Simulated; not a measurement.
**C4H12F2N2Si: molecular dynamics**

Purpose: to follow the molecule's vibrations and see whether its bonds hold. The start is relaxed first. Runs: 150 steps of 1 fs under a Langevin thermostat, set from 2000 K to 500 K by a schedule; 150 steps of 0.5 fs under a Langevin thermostat at 1000 K. SMILES of the start: CN(C)[Si](F)(F)N(C)C.

All numbers below are computed with an electronic-structure code (RKS PBE/STO-3G).

## Step 1: The starting structure

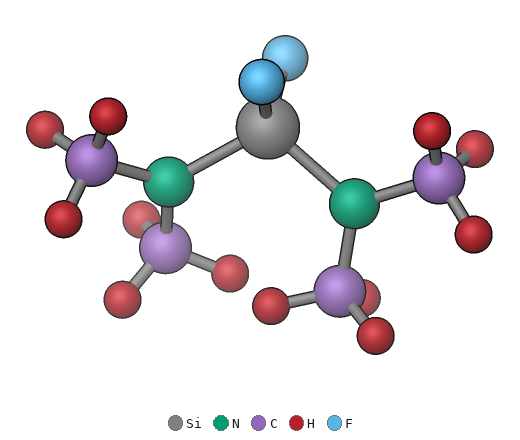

The starting structure, seen from a chosen angle (silicon grey, nitrogen teal, carbon purple, hydrogen red, fluorine blue).

The coordinates stand in the first input below.

## Step 2: Preparing the start

The input, input.yaml:

```yaml
crystal:
  periodic: [false, false, false]
  atoms:
    - { symbol: Si, position_ang: [0.0, 0.0, 0.0] }
    - { symbol: "N", position_ang: [0.0, 0.0, 1.82] }
    - { symbol: C, position_ang: [-1.2162, -0.3762, 2.555] }
    - { symbol: H, position_ang: [-1.8642, -0.9999, 1.9045] }
    - { symbol: H, position_ang: [-0.9378, -0.9533, 3.4614] }
    - { symbol: H, position_ang: [-1.7663, 0.5401, 2.8549] }
    - { symbol: C, position_ang: [1.2162, 0.3762, 2.555] }
    - { symbol: H, position_ang: [1.4641, -0.4163, 3.2916] }
    - { symbol: H, position_ang: [2.0585, 0.4943, 1.8418] }
    - { symbol: H, position_ang: [1.0457, 1.3351, 3.0874] }
    - { symbol: F, position_ang: [1.4994, 0.0, -0.5295] }
    - { symbol: F, position_ang: [-0.7489, 1.2974, -0.5295] }
    - { symbol: "N", position_ang: [-0.8572, -1.4851, -0.6061] }
    - { symbol: C, position_ang: [-1.5991, -2.3398, 0.332] }
    - { symbol: H, position_ang: [-1.2218, -2.1735, 1.3626] }
    - { symbol: H, position_ang: [-2.6791, -2.0872, 0.2887] }
    - { symbol: H, position_ang: [-1.4574, -3.4051, 0.0541] }
    - { symbol: C, position_ang: [-0.8082, -1.8308, -2.034] }
    - { symbol: H, position_ang: [-1.6103, -1.2865, -2.5747] }
    - { symbol: H, position_ang: [0.1794, -1.5432, -2.4511] }
    - { symbol: H, position_ang: [-0.9565, -2.9241, -2.1559] }
basis:
  gaussian: { orbitals: STO-3G }
hamiltonian:
  xc: pbe
relax:
  f_tol: 0.02
  max_steps: 40
output:
  orbitals: {}
```

The run is started by

```sh
$ dft run input.yaml --threads 1 --pin off --max-ram 2048MiB --backend cpu --events-out ev --progress --plain --runs-dir out
```

What it wrote, cut to the lines that bear on the results:

```text
Warning: RAYON_NUM_THREADS=1 ignored (pool sized by the plan → 1); use --threads N
[...]
Functional definition: PBE
[...]
925 factors; integrals over basis functions are off by at most 1.3e-5 eV
[...]
mean field -20355.85652002 eV, -748.0639294156 hartree, gradient 2.5e-5 eV, S^2 0.000000; 0 other end points of the search recorded, 0 dependent functions left out
[...]
reference -20355.85655105 eV, -748.0639305558 hartree; 41, 41 occupied and 20, 20 virtual orbitals, 925 factors
relax step   1: F+E_penalty+E_count = -20355.85652002 eV  Δ(F+E_penalty+E_count) = +0.000e0 eV  max|allowed force component| = 3.299e0 eV/Å  Δτ_max = 0.0000 Å  (24 SCF iters, accepted)
[...]
relax step   7: F+E_penalty+E_count = -20356.94628045 eV  Δ(F+E_penalty+E_count) = -1.324e-2 eV  max|allowed force component| = 1.982e-1 eV/Å  Δτ_max = 0.2000 Å  (25 SCF iters, accepted)
[...]
relax step  10: F+E_penalty+E_count = -20356.98259035 eV  Δ(F+E_penalty+E_count) = -6.215e-3 eV  max|allowed force component| = 1.337e-1 eV/Å  Δτ_max = 0.0940 Å  (25 SCF iters, accepted)
[...]
relax step  13: F+E_penalty+E_count = -20357.00004830 eV  Δ(F+E_penalty+E_count) = -7.840e-3 eV  max|allowed force component| = 1.109e-1 eV/Å  Δτ_max = 0.1085 Å  (26 SCF iters, accepted)
[...]
relax step  14: F+E_penalty+E_count = -20357.00845379 eV  Δ(F+E_penalty+E_count) = -8.405e-3 eV  max|allowed force component| = 3.101e-1 eV/Å  Δτ_max = 0.1966 Å  (25 SCF iters, accepted)
[...]
928 factors; integrals over basis functions are off by at most 1.5e-5 eV
```

## Step 3: More of the same log: start relaxed

The log, continued:

```text
mean field -20357.01332726 eV, -748.1064412976 hartree, gradient 1.2e-5 eV, S^2 0.000000; 0 other end points of the search recorded, 0 dependent functions left out
the calculation of the forces begins
reference -20357.01335903 eV, -748.1064424653 hartree; 41, 41 occupied and 20, 20 virtual orbitals, 928 factors
relax step  15: F+E_penalty+E_count = -20357.01332726 eV  Δ(F+E_penalty+E_count) = -4.873e-3 eV  max|allowed force component| = 3.572e-1 eV/Å  Δτ_max = 0.1054 Å  (25 SCF iters, accepted)
these checks for a lower state are left out or cut short: starts, cluster_reference, orbital_swaps, neighbouring_geometries, increment
927 factors; integrals over basis functions are off by at most 3.9e-5 eV
mean field -20357.02012830 eV, -748.1066912310 hartree, gradient 1.3e-5 eV, S^2 0.000000; 0 other end points of the search recorded, 0 dependent functions left out
the calculation of the forces begins
reference -20357.02016019 eV, -748.1066924030 hartree; 41, 41 occupied and 20, 20 virtual orbitals, 927 factors
relax step  16: F+E_penalty+E_count = -20357.02012830 eV  Δ(F+E_penalty+E_count) = -6.801e-3 eV  max|allowed force component| = 3.778e-1 eV/Å  Δτ_max = 0.1270 Å  (25 SCF iters, accepted)
these checks for a lower state are left out or cut short: starts, cluster_reference, orbital_swaps, neighbouring_geometries, increment
927 factors; integrals over basis functions are off by at most 3.6e-5 eV
mean field evaluation 128: about -20357.0301 eV, gradient 1.1e-5 eV
mean field -20357.03007432 eV, -748.1070567408 hartree, gradient 1.1e-5 eV, S^2 0.000000; 0 other end points of the search recorded, 0 dependent functions left out
the calculation of the forces begins
reference -20357.03010617 eV, -748.1070579110 hartree; 41, 41 occupied and 20, 20 virtual orbitals, 927 factors
relax step  17: F+E_penalty+E_count = -20357.03007432 eV  Δ(F+E_penalty+E_count) = -9.946e-3 eV  max|allowed force component| = 2.938e-1 eV/Å  Δτ_max = 0.0794 Å  (25 SCF iters, accepted)
these checks for a lower state are left out or cut short: starts, cluster_reference, orbital_swaps, neighbouring_geometries, increment
928 factors; integrals over basis functions are off by at most 3.0e-5 eV
mean field -20357.04158589 eV, -748.1074797831 hartree, gradient 9.6e-6 eV, S^2 0.000000; 0 other end points of the search recorded, 0 dependent functions left out
the calculation of the forces begins
reference -20357.04161782 eV, -748.1074809563 hartree; 41, 41 occupied and 20, 20 virtual orbitals, 928 factors
relax step  18: F+E_penalty+E_count = -20357.04158589 eV  Δ(F+E_penalty+E_count) = -1.151e-2 eV  max|allowed force component| = 3.511e-1 eV/Å  Δτ_max = 0.2000 Å  (31 SCF iters, accepted)
these checks for a lower state are left out or cut short: starts, cluster_reference, orbital_swaps, neighbouring_geometries, increment
928 factors; integrals over basis functions are off by at most 4.0e-5 eV
mean field -20357.05223035 eV, -748.1078709599 hartree, gradient 2.3e-5 eV, S^2 0.000000; 0 other end points of the search recorded, 0 dependent functions left out
the calculation of the forces begins
reference -20357.05226240 eV, -748.1078721375 hartree; 41, 41 occupied and 20, 20 virtual orbitals, 928 factors
relax step  19: F+E_penalty+E_count = -20357.05223035 eV  Δ(F+E_penalty+E_count) = -1.064e-2 eV  max|allowed force component| = 1.476e-1 eV/Å  Δτ_max = 0.2000 Å  (24 SCF iters, accepted)
these checks for a lower state are left out or cut short: starts, cluster_reference, orbital_swaps, neighbouring_geometries, increment
928 factors; integrals over basis functions are off by at most 3.2e-5 eV
mean field -20357.06444224 eV, -748.1083197386 hartree, gradient 1.2e-5 eV, S^2 0.000000; 0 other end points of the search recorded, 0 dependent functions left out
the calculation of the forces begins
reference -20357.06447440 eV, -748.1083209205 hartree; 41, 41 occupied and 20, 20 virtual orbitals, 928 factors
relax step  20: F+E_penalty+E_count = -20357.06444224 eV  Δ(F+E_penalty+E_count) = -1.221e-2 eV  max|allowed force component| = 7.405e-2 eV/Å  Δτ_max = 0.1225 Å  (25 SCF iters, accepted)
these checks for a lower state are left out or cut short: starts, cluster_reference, orbital_swaps, neighbouring_geometries, increment
928 factors; integrals over basis functions are off by at most 3.3e-5 eV
mean field -20357.06696930 eV, -748.1084126062 hartree, gradient 1.1e-5 eV, S^2 0.000000; 0 other end points of the search recorded, 0 dependent functions left out
the calculation of the forces begins
reference -20357.06700149 eV, -748.1084137893 hartree; 41, 41 occupied and 20, 20 virtual orbitals, 928 factors
relax step  21: F+E_penalty+E_count = -20357.06696930 eV  Δ(F+E_penalty+E_count) = -2.527e-3 eV  max|allowed force component| = 7.337e-2 eV/Å  Δτ_max = 0.0483 Å  (25 SCF iters, accepted)
these checks for a lower state are left out or cut short: starts, cluster_reference, orbital_swaps, neighbouring_geometries, increment
928 factors; integrals over basis functions are off by at most 3.4e-5 eV
mean field evaluation 160: about -20357.0677 eV, gradient 2.5e-1 eV
mean field -20357.06797932 eV, -748.1084497237 hartree, gradient 1.0e-5 eV, S^2 0.000000; 0 other end points of the search recorded, 0 dependent functions left out
the calculation of the forces begins
reference -20357.06801155 eV, -748.1084509082 hartree; 41, 41 occupied and 20, 20 virtual orbitals, 928 factors
relax step  22: F+E_penalty+E_count = -20357.06797932 eV  Δ(F+E_penalty+E_count) = -1.010e-3 eV  max|allowed force component| = 2.912e-2 eV/Å  Δτ_max = 0.0318 Å  (25 SCF iters, accepted)
these checks for a lower state are left out or cut short: starts, cluster_reference, orbital_swaps, neighbouring_geometries, increment
928 factors; integrals over basis functions are off by at most 3.6e-5 eV
mean field -20357.06835949 eV, -748.1084636947 hartree, gradient 1.0e-5 eV, S^2 0.000000; 0 other end points of the search recorded, 0 dependent functions left out
the calculation of the forces begins
reference -20357.06839174 eV, -748.1084648798 hartree; 41, 41 occupied and 20, 20 virtual orbitals, 928 factors
relax step  23: F+E_penalty+E_count = -20357.06835949 eV  Δ(F+E_penalty+E_count) = -3.802e-4 eV  max|allowed force component| = 2.250e-2 eV/Å  Δτ_max = 0.0346 Å  (25 SCF iters, accepted)
these checks for a lower state are left out or cut short: starts, cluster_reference, orbital_swaps, neighbouring_geometries, increment
928 factors; integrals over basis functions are off by at most 3.7e-5 eV
mean field -20357.06842330 eV, -748.1084660397 hartree, gradient 2.3e-5 eV, S^2 0.000000; 0 other end points of the search recorded, 0 dependent functions left out
the calculation of the forces begins
reference -20357.06845556 eV, -748.1084672251 hartree; 41, 41 occupied and 20, 20 virtual orbitals, 928 factors
relax step  24: F+E_penalty+E_count = -20357.06842330 eV  Δ(F+E_penalty+E_count) = -6.381e-5 eV  max|allowed force component| = 1.311e-2 eV/Å  Δτ_max = 0.0102 Å  (20 SCF iters, accepted)
928 factors; integrals over basis functions are off by at most 3.7e-5 eV
mean field evaluation 192: about -20357.0684 eV, gradient 2.7e-4 eV
mean field -20357.06842330 eV, -748.1084660397 hartree, gradient 2.3e-5 eV, S^2 0.000000; 1 other end points of the search recorded, 0 dependent functions left out
the calculation of the forces begins
reference -20357.06845556 eV, -748.1084672251 hartree; 41, 41 occupied and 20, 20 virtual orbitals, 928 factors
Total energy: -20357.06845556 eV, -748.1084672251 hartree
Atom 0 at     0.207502    -0.377560     0.136362 Å, force    -0.001649    -0.006747     0.001597 eV/Å
Atom 1 at     0.005798    -0.298474     1.890107 Å, force     0.001356    -0.001679    -0.001344 eV/Å
Atom 2 at    -1.321195     0.138689     2.419053 Å, force    -0.000588     0.000825     0.001230 eV/Å
Atom 3 at    -2.120520    -0.292171     1.780332 Å, force     0.002784     0.000797     0.000646 eV/Å
Atom 4 at    -1.461424    -0.233812     3.458772 Å, force    -0.000094    -0.000642    -0.001141 eV/Å
Atom 5 at    -1.453620     1.249910     2.444951 Å, force     0.000925    -0.001087    -0.001270 eV/Å
Atom 6 at     1.140567     0.268300     2.679804 Å, force    -0.004760     0.003769    -0.001362 eV/Å
Atom 7 at     1.112544    -0.113780     3.725022 Å, force    -0.000232     0.000348    -0.002220 eV/Å
Atom 8 at     2.095456    -0.056238     2.213947 Å, force    -0.001250    -0.000756     0.000400 eV/Å
Atom 9 at     1.141331     1.386370     2.735892 Å, force     0.001885    -0.001130     0.001917 eV/Å
Atom 10 at     1.767259    -0.849028    -0.100842 Å, force     0.000137     0.000905    -0.001436 eV/Å
Atom 11 at     0.016257     1.016208    -0.719289 Å, force    -0.000583     0.001854     0.000747 eV/Å
Atom 12 at    -1.070445    -1.455885    -0.434940 Å, force     0.006297     0.013106     0.007361 eV/Å
Atom 13 at    -1.130398    -2.831658     0.143490 Å, force    -0.001969    -0.004782    -0.000955 eV/Å
Atom 14 at    -0.883320    -2.776703     1.224366 Å, force     0.000818     0.002141    -0.000146 eV/Å
Atom 15 at    -2.157455    -3.247612     0.037401 Å, force    -0.004146    -0.003217     0.001069 eV/Å
Atom 16 at    -0.428119    -3.556673    -0.340329 Å, force     0.001626     0.001190    -0.001339 eV/Å
Atom 17 at    -1.363538    -1.447348    -1.899694 Å, force     0.002268    -0.002429    -0.003662 eV/Å
Atom 18 at    -2.406659    -1.787862    -2.086516 Å, force    -0.003476    -0.000957    -0.001729 eV/Å
Atom 19 at    -1.262050    -0.407391    -2.277024 Å, force     0.000048    -0.000603     0.002363 eV/Å
Atom 20 at    -0.687671    -2.105182    -2.502663 Å, force     0.000605    -0.000907    -0.000726 eV/Å
Dipole moment:     0.010264     0.008138    -0.008892 e Å
```

It took 96 s on 1 thread of Intel Xeon 6975P-C (Granite Rapids), shared host; peak memory 0.2 GiB.

The steps of the relaxation:

| step | energy from step 1 (eV) | largest force component (eV/Å) |
| --- | --- | --- |
| 1 | 0.0000 | 3.2986 |
| 2 | -0.7146 | 1.6397 |
| 3 | -0.9179 | 0.7471 |
| 4 | -1.0133 | 0.4297 |
| 5 | -1.0395 | 0.4726 |
| 6 | -1.0765 | 0.5198 |
| 7 | -1.0898 | 0.1982 |
| 8 | -1.1131 | 0.1291 |
| 9 | -1.1199 | 0.1274 |
| 10 | -1.1261 | 0.1337 |
| 11 | -1.1309 | 0.2561 |
| 12 | -1.1357 | 0.1680 |
| 13 | -1.1435 | 0.1109 |
| 14 | -1.1519 | 0.3101 |
| 15 | -1.1568 | 0.3572 |
| 16 | -1.1636 | 0.3778 |
| 17 | -1.1736 | 0.2938 |
| 18 | -1.1851 | 0.3511 |
| 19 | -1.1957 | 0.1476 |
| 20 | -1.2079 | 0.0741 |
| 21 | -1.2104 | 0.0734 |
| 22 | -1.2115 | 0.0291 |
| 23 | -1.2118 | 0.0225 |
| 24 | -1.2119 | 0.0131 |

Step 1 is the start.

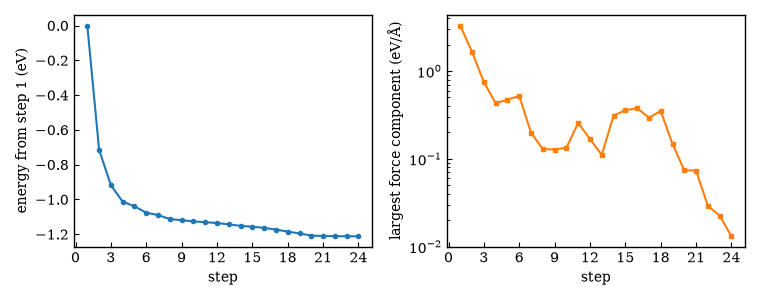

Energy and largest force along the relaxation.

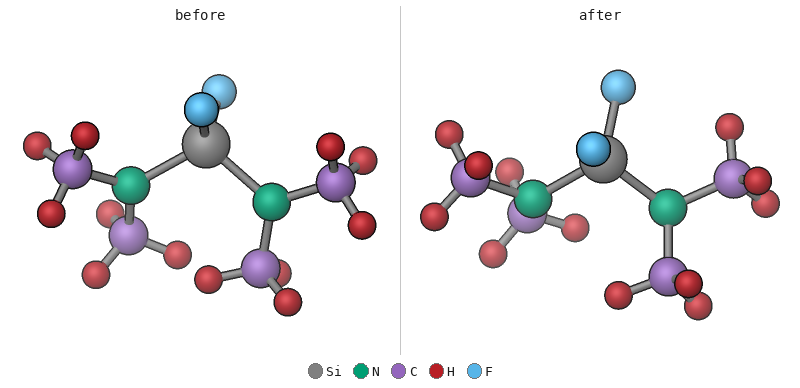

The structure before (left) and after (right), drawn at the same scale.

After: Bond lengths (14 of 20 bonds, heavy atoms first): Si1–N2 1.767 Å, N2–C3 1.494 Å, N2–C7 1.494 Å, Si1–F11 1.647 Å, Si1–F12 1.647 Å, Si1–N13 1.767 Å, N13–C14 1.494 Å, N13–C18 1.494 Å, C3–H4 1.110 Å, C3–H5 1.113 Å, C3–H6 1.119 Å, C7–H8 1.113 Å, C7–H9 1.111 Å, C7–H10 1.119 Å. Angles (14 of 36 angles, heavy atoms first): Si1–N2–C3 117.8°, Si1–N2–C7 117.1°, C3–N2–C7 112.1°, N2–Si1–F11 105.3°, N2–Si1–F12 117.7°, N2–Si1–N13 105.4°, F11–Si1–F12 106.1°, F11–Si1–N13 117.6°, F12–Si1–N13 105.3°, Si1–N13–C14 117.8°, Si1–N13–C18 117.1°, C14–N13–C18 112.2°, N2–C3–H4 108.8°, N2–C3–H5 110.2°.

## Step 4: Run 1

150 steps of 1 fs under a Langevin thermostat, set from 2000 K to 500 K by a schedule, from the relaxed start.

The input, input.yaml:

```yaml
crystal:
  periodic: [false, false, false]
  atoms:
    - { symbol: Si, position_ang: [0.207502, -0.37756, 0.136362] }
    - { symbol: "N", position_ang: [0.005798, -0.298474, 1.890107] }
    - { symbol: C, position_ang: [-1.321195, 0.138689, 2.419053] }
    - { symbol: H, position_ang: [-2.12052, -0.292171, 1.780332] }
    - { symbol: H, position_ang: [-1.461424, -0.233812, 3.458772] }
    - { symbol: H, position_ang: [-1.45362, 1.24991, 2.444951] }
    - { symbol: C, position_ang: [1.140567, 0.2683, 2.679804] }
    - { symbol: H, position_ang: [1.112544, -0.11378, 3.725022] }
    - { symbol: H, position_ang: [2.095456, -0.056238, 2.213947] }
    - { symbol: H, position_ang: [1.141331, 1.38637, 2.735892] }
    - { symbol: F, position_ang: [1.767259, -0.849028, -0.100842] }
    - { symbol: F, position_ang: [0.016257, 1.016208, -0.719289] }
    - { symbol: "N", position_ang: [-1.070445, -1.455885, -0.43494] }
    - { symbol: C, position_ang: [-1.130398, -2.831658, 0.14349] }
    - { symbol: H, position_ang: [-0.88332, -2.776703, 1.224366] }
    - { symbol: H, position_ang: [-2.157455, -3.247612, 0.037401] }
    - { symbol: H, position_ang: [-0.428119, -3.556673, -0.340329] }
    - { symbol: C, position_ang: [-1.363538, -1.447348, -1.899694] }
    - { symbol: H, position_ang: [-2.406659, -1.787862, -2.086516] }
    - { symbol: H, position_ang: [-1.26205, -0.407391, -2.277024] }
    - { symbol: H, position_ang: [-0.687671, -2.105182, -2.502663] }
basis:
  gaussian: { orbitals: STO-3G }
hamiltonian:
  xc: pbe
md:
  timestep: 1.0
  n_steps: 150
  ensemble: nvt_langevin
  temperature: 2000.0
  initial_velocities: maxwell_boltzmann
  seed: 84954
  friction: 0.001
  temperature_schedule:
    - { n_steps: 37, end_temperature: 2000.0 }
    - { n_steps: 113, end_temperature: 500.0 }
```

The run is started by

```sh
$ dft run input.yaml --threads 1 --pin off --max-ram 2048MiB --backend cpu --events-out ev --progress --plain --runs-dir out
```

What it wrote, cut to the lines that bear on the results:

```text
Warning: RAYON_NUM_THREADS=1 ignored (pool sized by the plan → 1); use --threads N
[...]
Functional definition: PBE
[...]
918 factors; integrals over basis functions are off by at most 1.5e-5 eV
[...]
mean field -20357.06833200 eV, -748.1084626845 hartree, gradient 7.6e-6 eV, S^2 0.000000; 0 other end points of the search recorded, 0 dependent functions left out
[...]
reference -20357.06836435 eV, -748.1084638734 hartree; 41, 41 occupied and 20, 20 virtual orbitals, 918 factors
[...]
md step    36: t =    36.00 fs  T =   690.3 K (target 2000.0 K)  F+E_penalty+E_count = -20353.88108251 eV  E_kin = 1.873903 eV  (27 SCF iters)
[...]
md step    54: t =    54.00 fs  T =  1128.3 K (target 1781.0 K)  F+E_penalty+E_count = -20354.93939848 eV  E_kin = 3.062741 eV  (26 SCF iters)
[...]
md step    70: t =    70.00 fs  T =  1033.1 K (target 1568.6 K)  F+E_penalty+E_count = -20354.71593808 eV  E_kin = 2.804228 eV  (27 SCF iters)
md step    71: t =    71.00 fs  T =  1046.2 K (target 1555.3 K)  F+E_penalty+E_count = -20354.67154625 eV  E_kin = 2.839934 eV  (27 SCF iters)
```

## Step 5: The log goes on: dynamics from the start

The log, continued, cut to the lines that bear on the results:

```text
md step    72: t =    72.00 fs  T =  1088.0 K (target 1542.0 K)  F+E_penalty+E_count = -20354.79450440 eV  E_kin = 2.953431 eV  (27 SCF iters)
[...]
md step    91: t =    91.00 fs  T =   939.9 K (target 1289.8 K)  F+E_penalty+E_count = -20354.65230921 eV  E_kin = 2.551438 eV  (27 SCF iters)
[...]
md step   110: t =   110.00 fs  T =   839.3 K (target 1037.6 K)  F+E_penalty+E_count = -20354.32393670 eV  E_kin = 2.278324 eV  (27 SCF iters)
[...]
Atom 17 at     0.110008    -1.414212    -2.262596 Å, force     1.009210     4.018389     3.163903 eV/Å
Atom 18 at    -0.460430    -1.493612    -3.199531 Å, force    -1.134729    -0.289215     0.128459 eV/Å
Atom 19 at     0.666888    -0.251475    -2.393093 Å, force    -0.488874    -4.490331     0.376069 eV/Å
Atom 20 at     0.574930    -2.420535    -1.976567 Å, force     1.045774     1.397947    -1.432709 eV/Å
Dipole moment:     0.127198     0.016887     0.245456 e Å
```

It took 9.8 min on 1 thread of Intel Xeon 6975P-C (Granite Rapids), shared host; peak memory 0.14 GiB.

## Step 6: What the atoms did

The trajectory, every 8 steps (energies from step 0):

| time (fs) | T (K) | potential energy change (meV/atom) |
| --- | --- | --- |
| 0.0 | 1905 | 0.0 |
| 8.0 | 929 | 129.5 |
| 16.0 | 802 | 145.4 |
| 24.0 | 812 | 143.9 |
| 32.0 | 1153 | 93.4 |
| 40.0 | 1132 | 96.9 |
| 48.0 | 843 | 136.6 |
| 56.0 | 689 | 157.7 |
| 64.0 | 1149 | 93.9 |
| 72.0 | 1088 | 108.3 |
| 80.0 | 1167 | 101.3 |
| 88.0 | 756 | 143.7 |
| 96.0 | 653 | 156.9 |
| 104.0 | 1158 | 93.0 |
| 112.0 | 1005 | 111.0 |
| 120.0 | 865 | 124.2 |
| 128.0 | 673 | 145.5 |
| 136.0 | 852 | 121.8 |
| 144.0 | 972 | 106.6 |
| 150.0 | 706 | 142.3 |

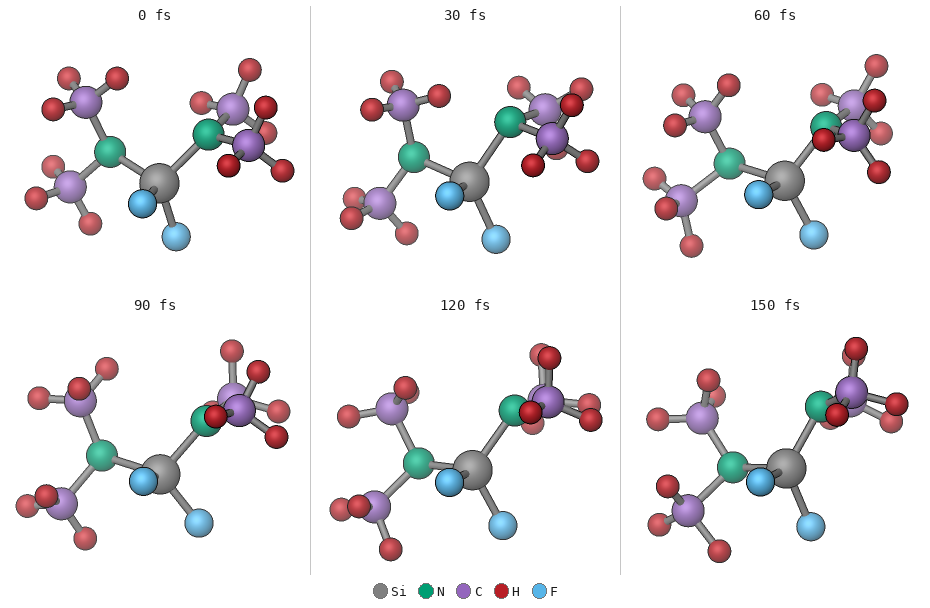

The system at six times, viewed from a chosen angle. Sticks join atoms within a bonding distance in each frame.

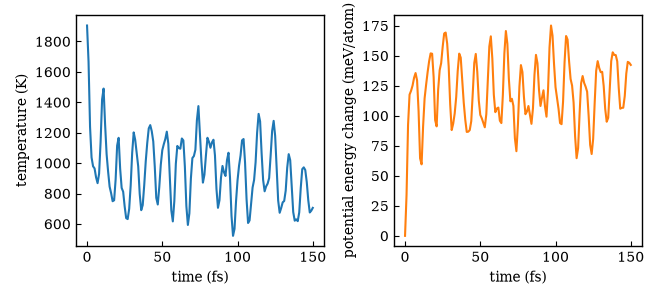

Traces against time; each panel has its own scale.

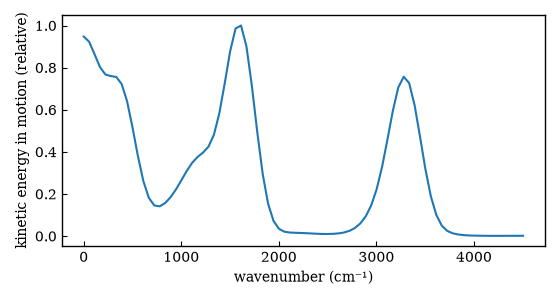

Power spectrum of the mass-weighted velocities; a run of 150 fs resolves no finer than about 440 cm⁻¹.

Maxima of the velocity power spectrum (cm⁻¹, relative height; resolution about 440 cm⁻¹): 1610 (100), 3280 (76).

(Continued in part 2 of 2.)
